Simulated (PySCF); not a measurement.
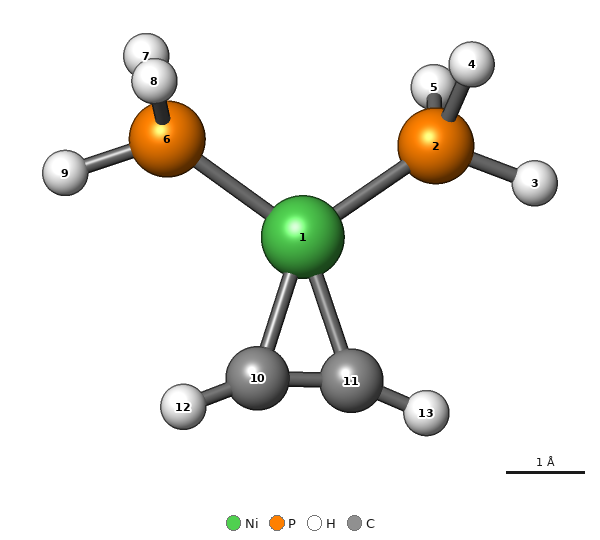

**Figure 1.** The structure as given in the input (ball-and-stick view, seen at a tilt; atoms are numbered from 1 in the order of the input). Sticks mark near contacts.

**NMR shielding calculation, with input and output: C2H8NiP2**

- system: C2H8NiP2 (Ni(PH3)2(C2H2)), SMILES [PH3]->[Ni]1(<-[PH3])<-[CH]#[CH]->1
- method: GIAO PBE/pcSseg-1 Ni:pcSseg-2 NMR shielding, non-relativistic, IEF-PCM dimethylsulfoxide (PySCF 2.14.0)

The run did not end well. The geometry comes from this level: GFN2-xTB.

**Input file**
```
{"job": {"kind": "nmr", "xc": "PBE", "basis": {"default": "pcSseg-1", "Ni": "pcSseg-2"}, "solvent": "dimethylsulfoxide", "pop": false}, "charge": 0, "multiplicity": 1}
Ni    -0.163642    -0.291320     0.005369
P      1.990617    -0.071513     0.155348
H      2.911409    -1.102192     0.288244
H      2.567722     0.683255     1.165871
H      2.716477     0.556693    -0.846054
P     -1.108874     1.649364    -0.229189
H     -0.556478     2.683955    -0.970553
H     -1.315207     2.444913     0.887911
H     -2.386586     1.870045    -0.725110
C     -1.623305    -1.615446     0.016743
C     -0.548193    -2.216325     0.167098
H     -2.675312    -1.484880    -0.087443
H      0.112106    -3.040924     0.304217
```

The first line tells a small driver script what to run in PySCF; the rest is the geometry in Å.

Hardware: 1 CPU thread, shared host.

Run as:
```bash
OMP_NUM_THREADS=1 python <driver script> task.json out
```

**The program's output**
```
coarse grid: 50400 points
cycle   1  E = -2245.2207475992  dE =  2.547e+01  |g| = 9.355e+00  |ddm| = 1.093e+01
cycle   2  E = -2060.2651317115  dE =  1.850e+02  |g| = 4.334e+01  |ddm| = 1.965e+01
cycle   3  E = -2162.8498201747  dE = -1.026e+02  |g| = 3.095e+01  |ddm| = 8.514e+00
cycle   4  E = -2183.8326043730  dE = -2.098e+01  |g| = 2.793e+01  |ddm| = 3.831e+00
cycle   5  E = -2194.8052620614  dE = -1.097e+01  |g| = 2.634e+01  |ddm| = 2.116e+00
cycle   6  E = -2199.0894138501  dE = -4.284e+00  |g| = 2.566e+01  |ddm| = 1.990e+00
cycle   7  E = -2208.2976701893  dE = -9.208e+00  |g| = 2.411e+01  |ddm| = 2.292e+00
cycle   8  E = -2213.3674295348  dE = -5.070e+00  |g| = 2.321e+01  |ddm| = 2.112e+00
cycle   9  E = -2219.2289630649  dE = -5.862e+00  |g| = 2.211e+01  |ddm| = 2.256e+00
cycle  10  E = -2125.1691746994  dE =  9.406e+01  |g| = 1.022e+01  |ddm| = 3.122e+01
cycle  11  E = -1996.0235808176  dE =  1.291e+02  |g| = 4.843e+01  |ddm| = 3.475e+01
...
cycle 183  E = -1802.6577722367  dE =  1.417e+02  |g| = 7.728e+01  |ddm| = 2.918e+00
cycle 184  E = -1772.2151779789  dE =  3.044e+01  |g| = 7.013e+01  |ddm| = 8.307e-01
cycle 185  E = -1768.8868507513  dE =  3.328e+00  |g| = 6.802e+01  |ddm| = 3.612e-01
cycle 186  E = -1768.4573130072  dE =  4.295e-01  |g| = 6.784e+01  |ddm| = 1.012e-01
cycle 187  E = -1768.1828498540  dE =  2.745e-01  |g| = 6.785e+01  |ddm| = 1.076e-01
cycle 188  E = -1768.4408658678  dE = -2.580e-01  |g| = 6.782e+01  |ddm| = 4.995e-02
cycle 189  E = -1769.4694446232  dE = -1.029e+00  |g| = 6.775e+01  |ddm| = 1.467e-01
cycle 190  E = -2108.9895936941  dE = -3.395e+02  |g| = 1.603e+01  |ddm| = 2.791e+01
```

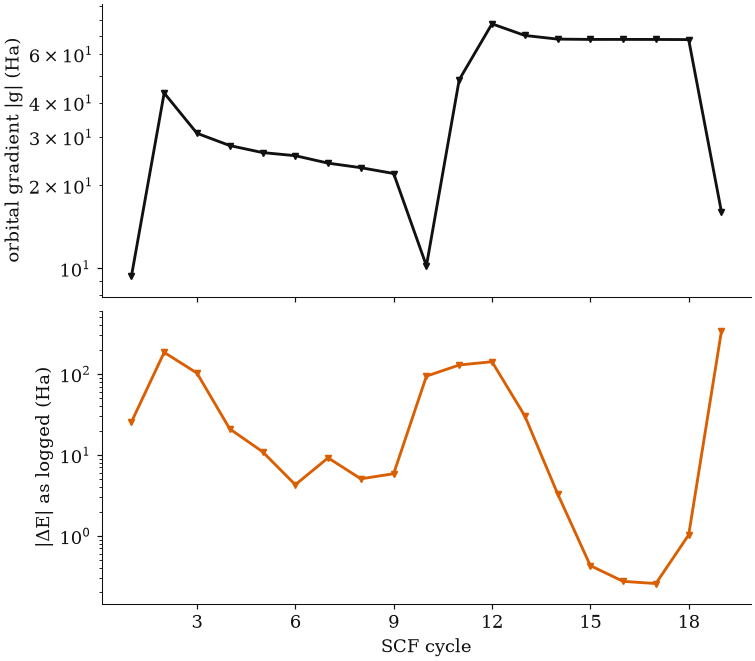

**Figure 2.** Convergence of the self-consistent field: orbital gradient |g| and size of the energy change against the SCF cycle. All cycles printed in the log are drawn one after another.

```
not converged; second-order solver
second-order solver failed: KeyError
SCF not converged, last energy = -2108.9895936941
```

**Outcome**

```tsv
quantity	value
outcome	not converged
total energy	−2108.989594 hartree
HOMO	6.61 eV
LUMO	7.89 eV
dipole moment	20.07 D
wall time	2.1 min
peak memory	1.2 GiB
```

**What went wrong**

The run did not converge. At least one of its steps failed, so the values that rest on that step are not results.

Hardware: one thread of Arm Neoverse V2. The machine was shared with other jobs.
